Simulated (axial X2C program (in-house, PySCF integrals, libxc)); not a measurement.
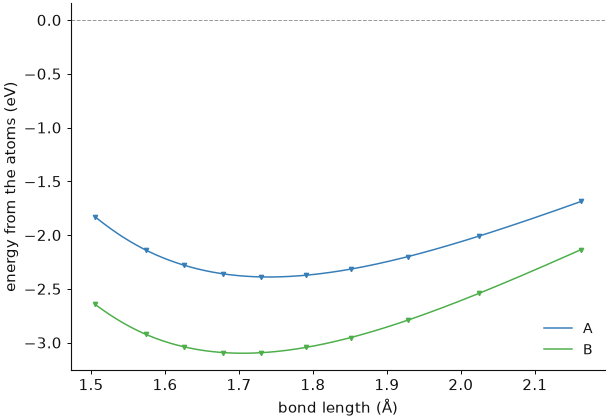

Energy from the atoms of AtH without and with spin-orbit coupling, each for the lowest determinant of its search; each curve counts from its own atoms. Two-component run: Diatomic molecule, all-electron two-component X2C with atomic mean field, collinear spin, one determinant with the occupation by ω held, energies from the lowest atomic determinants, closed shells restricted. Computed with an in-house axial X2C program; basis dyall-v3z; with the Gaunt term; method B3LYP; Ω = 0. The other run uses one-electron spin-free X2C with complex orbitals, without the two-electron relativistic terms, so the difference isn't spin-orbit coupling alone; closed shells. Splines pass through the computed points, which are marked.

The curves are spin-free and two-component. Which is which?

A: two-component (−1.83 eV at 1.51 Å); B: spin-free (−2.64 eV at 1.51 Å).

Caveats, for all or some of the runs: functional without a current term on a determinant with orbital currents, of the molecule or an atom.

Timing: of two timed runs behind this (inputs of 2 atoms), the shorter took 3.2 s of wall time and the longer 4.4 s, on one thread (processor not recorded).
